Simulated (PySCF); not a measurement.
## NMR shielding calculation, with input and output: C3H9Al

C3H9Al (trimethylaluminum), SMILES [CH3][Al]([CH3])[CH3], computed with GIAO CAM-B3LYP/pcSseg-1 NMR shielding, non-relativistic, gas phase (PySCF 2.14.0).

The geometry comes from this level: GFN2-xTB. It belongs to a series of runs on one base structure; here: CAM-B3LYP/pcSseg-1; aux def2-universal-jkfit. Figures and captions count atoms from 1; the log counts them from 0 in places.

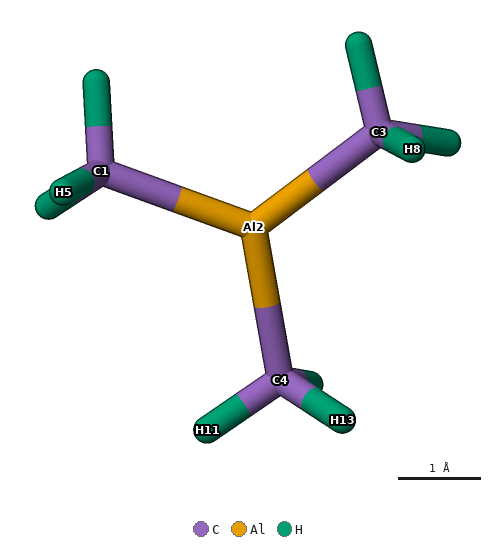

Fig. 1: The input geometry (stick view, seen at a tilt; atoms are numbered from 1 in the order of the input). Sticks mark near contacts. Bond lengths as drawn: Al–C 2.00 Å and C–H 1.09 to 1.10 Å.

Input file:
```
{"job": {"kind": "nmr", "xc": "CAM-B3LYP", "basis": "pcSseg-1", "pop": true, "scf": {"aux": "def2-universal-jkfit"}}, "charge": 0, "multiplicity": 1}
C     -0.490256     1.942828     0.034204
Al     0.005485     0.010468    -0.007978
C      1.917477    -0.556802     0.043276
C     -1.424892    -1.378244    -0.085366
H     -0.714958     2.295863     1.046265
H      0.305873     2.591386    -0.346315
H     -1.384377     2.150564    -0.563733
H      2.228250    -0.892612     1.038291
H      2.605964     0.246308    -0.239412
H      2.113711    -1.396881    -0.631865
H     -2.409245    -0.977174     0.178677
H     -1.528853    -1.823166    -1.080934
H     -1.228565    -2.212053     0.597162
```

The first line tells a small driver script what to run in PySCF; the rest is the geometry in Å.

Hardware: 1 CPU thread, shared host.

Launch command:
```bash
OMP_NUM_THREADS=1 python <driver script> task.json out
```

The program's output:
```
final grid: 93864 points
cycle   1  E = -362.0280644987  dE = -9.841e-02  |g| = 4.701e-01  |ddm| = 2.869e+00
cycle   2  E = -362.0431032192  dE = -1.504e-02  |g| = 4.140e-01  |ddm| = 6.134e-01
cycle   3  E = -362.0861438346  dE = -4.304e-02  |g| = 1.384e-02  |ddm| = 2.971e-01
cycle   4  E = -362.0862492051  dE = -1.054e-04  |g| = 2.134e-03  |ddm| = 3.362e-02
cycle   5  E = -362.0862509730  dE = -1.768e-06  |g| = 9.166e-04  |ddm| = 4.770e-03
cycle   6  E = -362.0862511604  dE = -1.874e-07  |g| = 1.014e-04  |ddm| = 1.253e-03
cycle   7  E = -362.0862511650  dE = -4.661e-09  |g| = 6.952e-05  |ddm| = 2.964e-04
cycle   8  E = -362.0862511663  dE = -1.279e-09  |g| = 9.327e-06  |ddm| = 6.410e-05
cycle   9  E = -362.0862511663  dE = -3.490e-11  |g| = 1.645e-06  |ddm| = 2.099e-05
converged SCF energy = -362.0862511663

GIAO shielding tensors (ppm)
atom      isotropic    diamagn.    paramagn.     s11        s22        s33       span
  0 C      189.441     250.401     -60.960    181.341    189.065    197.916     16.575
  1 Al     241.160     797.184    -556.024    197.167    203.075    323.238    126.072
  2 C      189.910     250.438     -60.528    181.251    190.612    197.866     16.615
  3 C      190.059     250.482     -60.422    181.325    191.041    197.813     16.488
  4 H       31.897      30.243       1.654     28.411     28.584     38.697     10.286
  5 H       31.734      30.419       1.315     27.446     29.293     38.465     11.019
  6 H       31.755      30.414       1.342     27.615     29.287     38.364     10.749
  7 H       31.938      30.292       1.647     28.313     28.735     38.767     10.454
  8 H       31.752      30.458       1.294     27.428     29.342     38.487     11.059
  9 H       31.815      30.422       1.394     27.726     29.282     38.439     10.713
 10 H       31.774      30.527       1.247     27.477     29.444     38.399     10.922
 11 H       31.928      30.291       1.637     28.267     28.748     38.768     10.501
 12 H       31.864      30.452       1.412     27.815     29.247     38.531     10.717
```

Results in brief:

| quantity | value |
| --- | --- |
| outcome | converged |
| total energy | −362.086251 hartree |
| HOMO | −8.97 eV |
| LUMO | 0.35 eV |
| dipole moment | 0.01 D |
| isotropic shielding, C | 189.4 to 190.1 ppm |
| isotropic shielding, Al | 241.2 ppm |
| isotropic shielding, H | 31.7 to 31.9 ppm |
| wall time | 9.6 s |
| peak memory | 0.58 GiB |

Notes:

Settings chosen away from the usual ones: CAM-B3LYP/pcSseg-1; aux def2-universal-jkfit.

Hardware used: one thread of Arm Neoverse V1. The machine was shared with other jobs.
